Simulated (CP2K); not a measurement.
# CH3FMg (MgMeF): GFN0-xTB

What is the energy change on altering one bond length of CH3FMg (MgMeF) at GFN0-xTB? 

The calculation is run with CP2K 2026.2.

3 further runs of the same task are left out: 3 set aside as unsound or not needed.

### Step 1. The system as given

The species is CH3FMg (6 atoms), meant as a singlet with charge 0. As SMILES, `[CH3][Mg][F]`. Geometry: a GFN1-xTB relaxation, a rough one for these elements and not checked as a minimum.

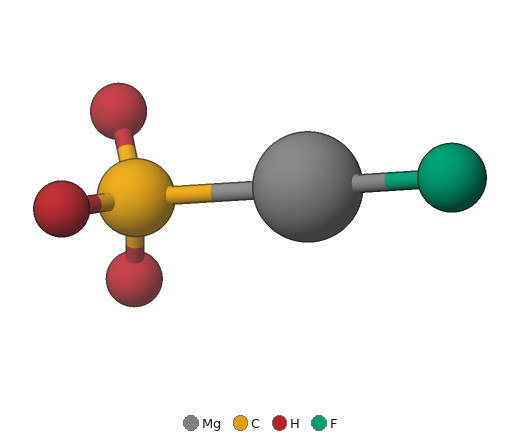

The structure, seen from a chosen angle (magnesium grey, carbon amber, hydrogen red, fluorine teal).

### Step 2. The energy at GFN0-xTB

mol.inp

```
&GLOBAL
   PROJECT mol
   RUN_TYPE ENERGY
   PRINT_LEVEL MEDIUM
&END GLOBAL

&FORCE_EVAL
   METHOD QS
   &DFT
      # Quickstep
      &QS
         METHOD XTB
         EPS_DEFAULT 1.0E-10
         &XTB
            GFN_TYPE 0
            CHECK_ATOMIC_CHARGES F
         &END XTB
      &END QS
      &POISSON
         PERIODIC NONE
         POISSON_SOLVER ANALYTIC
      &END POISSON
      # self-consistent field
      &SCF
         SCF_GUESS ATOMIC
         EPS_SCF 1.0E-07
         MAX_SCF 150
         ADDED_MOS 4
         &DIAGONALIZATION
            ALGORITHM STANDARD
         &END DIAGONALIZATION
         &MIXING
            METHOD DIRECT_P_MIXING
            ALPHA 0.4
         &END MIXING
         &SMEAR ON
            METHOD FERMI_DIRAC
            ELECTRONIC_TEMPERATURE [K] 300
         &END SMEAR
      &END SCF
      &PRINT
         &MOMENTS
            PERIODIC F
            REFERENCE COM
            MAX_MOMENT 1
         &END MOMENTS
         &MO ON
            ENERGIES T
            OCCUPATION_NUMBERS T
            NDIGITS 6
            &EACH
               QS_SCF 0
            &END EACH
            ADD_LAST NUMERIC
         &END MO
         &HIRSHFELD OFF
         &END HIRSHFELD
      &END PRINT
   &END DFT
   # atoms, cell and kinds
   &SUBSYS
      # box in angstrom
      &CELL
         ABC 17.6 17.8 20.1
         PERIODIC NONE
      &END CELL
      &COORD
         Mg     8.556130     8.864550     9.706250
         C      8.575650     8.860080    11.737380
         H      8.141560     9.783740    12.113790
         H      9.600770     8.776720    12.092910
         H      7.999230     8.016260    12.110990
         F      8.569220     8.869520     7.986210
      &END COORD
   &END SUBSYS
&END FORCE_EVAL
```

Run with:

```
OMP_NUM_THREADS=1 cp2k.psmp -i mol.inp > mol.out 2>&1
```

The log of the run:

```text
CP2K| version string:                                       CP2K version 2026.2
[...]
 GLOBAL| Method name                                                        CP2K
[...]
 GLOBAL| Run type                                                         ENERGY
[...]
                             - Atoms:                                          6
[...]
                             - Spherical basis functions:                     23
[...]
 Number of electrons:                                                         16
[...]
  Fermi energy:                                                -0.27997743387573
[...]
 TB_DIPOLE| Moment [Debye]         -0.11690970       0.00219593      -2.49887972
 TB_DIPOLE| Derivative [a.u.]       0.00000000       0.00000000       0.00000000
[...]
 ENERGY| Total FORCE_EVAL ( QS ) energy [hartree]             -8.450725423827356
[...]
```

Wall time 0.22 s (1 thread of Arm Neoverse V2, shared host).

### Step 3. The distorted shape, same level

mol.inp

```
&GLOBAL
 PROJECT_NAME mol
 RUN_TYPE ENERGY
 PRINT_LEVEL MEDIUM
&END GLOBAL

&FORCE_EVAL
 METHOD QS
 &DFT
  &QS
   METHOD XTB
   EPS_DEFAULT 1.0E-10
   &XTB
    GFN_TYPE 0
    CHECK_ATOMIC_CHARGES F
   &END XTB
  &END QS
  &POISSON
   PERIODIC NONE
   POISSON_SOLVER ANALYTIC
  &END POISSON
  &SCF
   SCF_GUESS ATOMIC
   EPS_SCF 1.0E-07
   MAX_SCF 150
   ADDED_MOS 4
   &DIAGONALIZATION
    ALGORITHM STANDARD
   &END DIAGONALIZATION
   &MIXING
    METHOD DIRECT_P_MIXING
    ALPHA 0.4
   &END MIXING
   &SMEAR ON
    METHOD FERMI_DIRAC
    ELECTRONIC_TEMPERATURE [K] 300
   &END SMEAR
  &END SCF
  &PRINT
   &MOMENTS
    PERIODIC F
    REFERENCE COM
    MAX_MOMENT 1
   &END MOMENTS
   &MO ON
    ENERGIES T
    OCCUPATION_NUMBERS T
    NDIGITS 6
    &EACH
     QS_SCF 0
    &END EACH
    ADD_LAST NUMERIC
   &END MO
   &HIRSHFELD OFF
   &END HIRSHFELD
  &END PRINT
 &END DFT
 &SUBSYS
  &CELL
   ABC 17.6 17.8 21.2
   PERIODIC NONE
  &END CELL
  &COORD
   Mg     8.556130     8.864550    10.772284
   C      8.575650     8.860080    12.803414
   H      8.141560     9.783740    13.179824
   H      9.600770     8.776720    13.158944
   H      7.999230     8.016260    13.177024
   F      8.577074     8.872502     8.020176
  &END COORD
 &END SUBSYS
&END FORCE_EVAL
```

Run with:

```
OMP_NUM_THREADS=1 cp2k.psmp -i mol.inp > mol.out 2>&1
```

The log of the run:

```text
CP2K| version string:                                       CP2K version 2026.2
[...]
 GLOBAL| Method name                                                        CP2K
[...]
 GLOBAL| Run type                                                         ENERGY
[...]
                             - Atoms:                                          6
[...]
                             - Spherical basis functions:                     23
[...]
 Number of electrons:                                                         16
[...]
  Fermi energy:                                                -0.30932292618468
[...]
 TB_DIPOLE| Moment [Debye]         -0.15745698      -0.01584083       3.85597681
 TB_DIPOLE| Derivative [a.u.]       0.00000000       0.00000000       0.00000000
[...]
 ENERGY| Total FORCE_EVAL ( QS ) energy [hartree]             -8.415143228424405
[...]
```

Wall time 0.22 s (1 thread of Arm Neoverse V2, shared host).

### Step 4. Results

At GFN0-xTB:

| quantity | value |
| --- | --- |
| first shape: total energy | -8.45073 Eh |
| first shape: dipole moment (from atomic charges alone) | 2.50 D |
| first shape: HOMO energy | -11.01 eV |
| first shape: LUMO energy | -6.72 eV |
| first shape: HOMO–LUMO gap | 4.28 eV |
| first shape: dispersion energy | -1.49 kJ/mol |
| distorted shape: total energy | -8.41514 Eh |
| distorted shape: dipole moment (from atomic charges alone) | 3.86 D |
| distorted shape: HOMO energy | -11.05 eV |
| distorted shape: LUMO energy | -7.52 eV |
| distorted shape: HOMO–LUMO gap | 3.53 eV |
| distorted shape: dispersion energy | -1.66 kJ/mol |
| energy change with the Mg1–F6 bond stretched from 1.720 to 2.752 Å | 0.968 eV |

With the Mg1–F6 bond stretched from 1.720 to 2.752 Å the energy rises by 0.97 eV (22.3 kcal/mol). The first shape isn't relaxed at this level, so the change isn't measured from a minimum. The dipole (first shape) comes from point charges on the atoms alone, without atomic dipoles, so it is partial. The dipole (distorted shape) comes from point charges on the atoms alone, without atomic dipoles, so it is partial.
